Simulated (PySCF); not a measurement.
# C5H11ClSi: what the fields show

```xyz
18

C    -1.4599    1.6544   -0.7054
C    -1.1831    0.3959   -0.3901
C    -2.0111   -0.3497    0.6151
Si    0.2768   -0.5315   -1.1648
Cl   -0.3962   -2.2875   -1.9375
C     1.5779   -0.9339    0.1702
C     2.0426    0.3004    0.9375
H    -0.8749    2.2046   -1.4224
H    -2.2854    2.1885   -0.2594
H    -2.8431    0.2568    0.9675
H    -2.4040   -1.2646    0.1736
H    -1.3998   -0.6349    1.4710
H     0.8592    0.2428   -2.2626
H     2.4436   -1.4133   -0.2908
H     1.1710   -1.6600    0.8777
H     2.7739    0.0304    1.6973
H     1.2028    0.7880    1.4278
H     2.5009    1.0200    0.2636
```

Geometry: GFN2-xTB.

These are results of PBE0/pcSseg-1, SCF density, gas phase, non-relativistic (PySCF), not measurements.

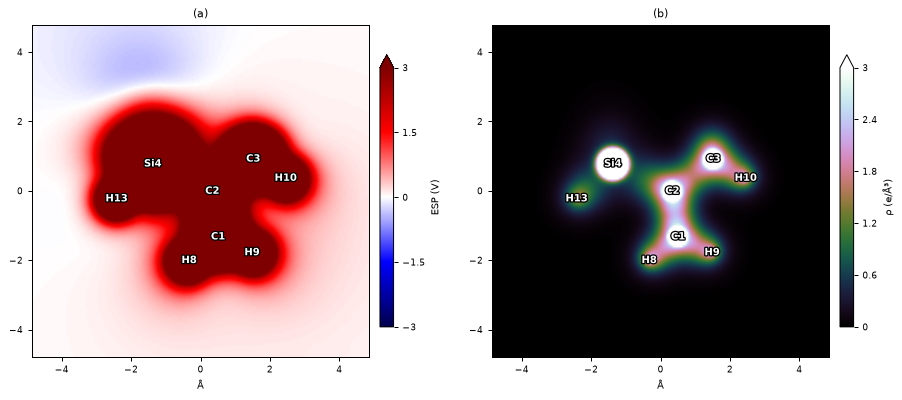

Figure 1. (a) molecular electrostatic potential; (b) electron density on the plane of atoms H8, C1 and H9.

Interpret the plot.

Atoms in the plane: C, Si and H. C–C (1.33 Å): ρ at the midpoint is about 2.3 e/Å³. C–Si (1.90 Å): the density is about 0.94 e/Å³ at the midpoint. C–H (1.08 Å): the density is about 2 e/Å³ at the midpoint. C–C (1.50 Å): the density is about 1.7 e/Å³ at the midpoint. Si–H (1.46 Å): ρ at the midpoint is about 0.82 e/Å³. In this plane, outside the dense part of the molecule, the potential is most negative (−0.4 V) near Cl5, which lies off the plane.

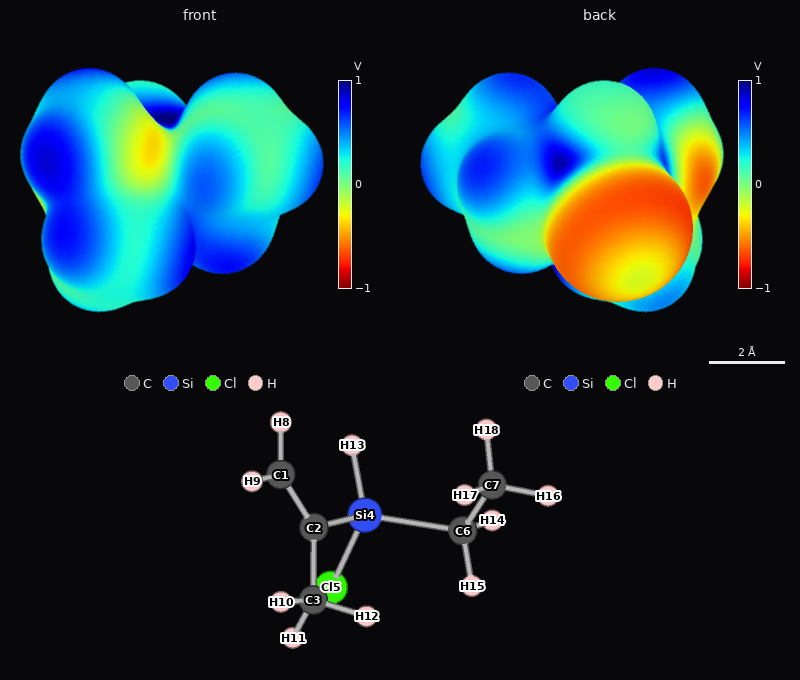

Figure 2. The molecular electrostatic potential painted on the density surface at 0.002 e/bohr³, seen from the front and from behind; the colour scale runs from red (negative) to blue (positive). The bare structure is drawn below in the same view.

Describe the electrostatic potential map.

The most negative region (about −0.7 V) lies over Cl5, the most positive (about +0.9 V) over Si4.

How polar is the molecule by this calculation?

Its dipole moment is 2.00 D.

Timing: the PBE0/pcSseg-1 NMR shielding run behind this (18 atoms in its input) took 41 s on one thread of Arm Neoverse V1, with a peak memory of 0.85 GiB. The host was shared with other jobs.
